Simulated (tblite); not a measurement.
# Frequency calculation, with input and output: C₁₄H₁₀O₂S

The run: frequency calculation of C₁₄H₁₀O₂S. Method and program: GFN2-xTB harmonic vibrations, gas phase (tblite 0.8.0).

It belongs to a series of runs on one base structure; here: H replaced by OCH3.

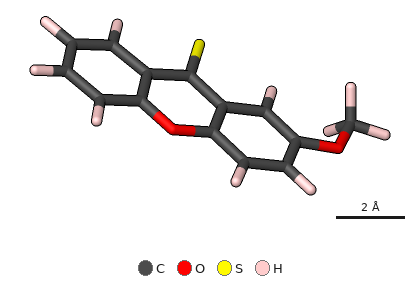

Fig. 1: The input geometry (stick view, seen at a tilt). Bond lengths as drawn: C–C 1.37 to 1.45 Å, C–H 1.08 to 1.09 Å, C–O 1.35 to 1.41 Å and C–S 1.65 Å.

**Input file**
```
{"job": {"kind": "ir", "xc": "GFN2-xTB", "basis": "xTB"}, "charge": 0, "multiplicity": 1}
C      4.694603     0.440807    -0.521937
O      4.127575    -0.518496     0.341737
C      2.776172    -0.590723     0.425183
C      2.270790    -1.565246     1.302517
C      0.917867    -1.726527     1.465059
C      0.025054    -0.920131     0.757161
O     -1.297648    -1.132830     0.964631
C     -2.198586    -0.375219     0.299138
C     -3.546363    -0.634853     0.548256
C     -4.518057     0.098360    -0.095291
C     -4.161449     1.100246    -0.995034
C     -2.835696     1.360967    -1.244580
C     -1.823596     0.632368    -0.606010
C     -0.422980     0.886642    -0.850398
S      0.084228     2.057290    -1.900966
C      0.510713     0.057647    -0.122663
C      1.894454     0.208231    -0.275760
H      5.772505     0.319645    -0.428956
H      4.416477     1.457310    -0.227981
H      4.397619     0.268668    -1.560803
H      2.972353    -2.180616     1.842381
H      0.520343    -2.471411     2.135649
H     -3.797123    -1.415280     1.249309
H     -5.559670    -0.106243     0.100070
H     -4.927625     1.671442    -1.496043
H     -2.541273     2.133583    -1.938767
H      2.229417     0.970792    -0.960820
```

The first line tells a small driver script what to run in tblite; the rest is the geometry in Å.

Run as:
```bash
OMP_NUM_THREADS=1 python <driver script> task.json out
```

**The program's output**
```
mode    cm-1     km/mol
  1      33.7      2.88
  2      76.6      0.21
  3     103.5      2.24
  4     125.1      1.20
  5     139.7      3.14
  6     170.2      5.01
  7     220.2      3.28
  8     239.6      0.59
  9     247.1      0.58
 10     248.0      2.75
 11     351.6      2.73
 12     359.8      0.01
 13     374.0      0.13
 14     412.8      0.82
 15     418.7      0.93
 16     433.1      0.05
 17     472.8      1.42
 18     497.4      0.12
 19     519.9      0.18
 20     528.0      1.05
 21     572.7     16.34
 22     608.2      2.92
 23     611.6      3.43
 24     671.0      7.81
 25     675.0      0.06
 26     710.6     10.84
 27     775.4     33.55
 28     782.9     29.10
 29     820.1     47.17
 30     835.6     25.88
 31     864.2      0.88
 32     878.7      1.15
 33     880.4      9.27
 34     910.5      0.07
 35     918.2      0.42
 36     927.1      0.06
 37     968.8     34.54
 38    1020.2     19.42
 39    1062.5     36.82
 40    1079.2      0.10
 41    1119.9      1.92
 42    1122.9      3.58
 43    1143.2     13.24
 44    1156.6      2.72
 45    1172.6      3.14
 46    1193.6    259.53
 47    1214.9      6.27
 48    1219.2      3.23
 49    1243.1     80.77
 50    1258.2     16.69
 51    1280.4     99.47
 52    1291.7     65.09
 53    1347.9      5.23
 54    1368.2     22.39
 55    1399.9     10.78
 56    1423.6     18.69
 57    1430.2    235.98
 58    1441.9     71.19
 59    1460.6    281.46
 60    1468.0      7.85
 61    1480.6      6.11
 62    1545.0      1.78
 63    1564.0     66.37
 64    1590.9      0.13
 65    1601.0    108.76
 66    2942.8     31.59
 67    2955.0     17.93
 68    3030.5     13.89
 69    3089.0      1.99
 70    3093.6     12.70
 71    3102.4     33.14
 72    3106.7      3.75
 73    3108.8     18.73
 74    3108.9     19.53
 75    3117.2     15.57
```

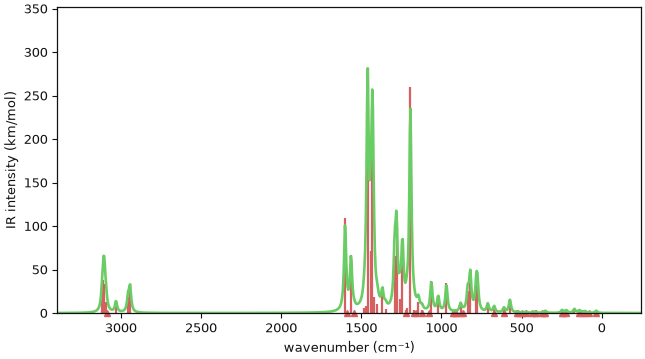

Fig. 2: Harmonic infrared spectrum, unscaled: sticks (degenerate modes added up, dark ones marked on the axis) with a Lorentzian envelope of 16 cm⁻¹ full width, scaled to the tallest stick. 75 modes from 34 to 3117 cm⁻¹, none imaginary. The strongest line is at 1461 cm⁻¹ (281 km/mol).

**Results in brief**

| quantity | value |
| --- | --- |
| outcome | converged |
| total energy | −1264.3691 eV |
| zero-point energy | 123.9980 kcal/mol |
| hardware | 1 CPU thread, shared host |
| wall time | 2.4 s |
| peak memory | 0.18 GiB |

Hardware: one thread of Arm Neoverse V1. The machine was shared with other jobs.
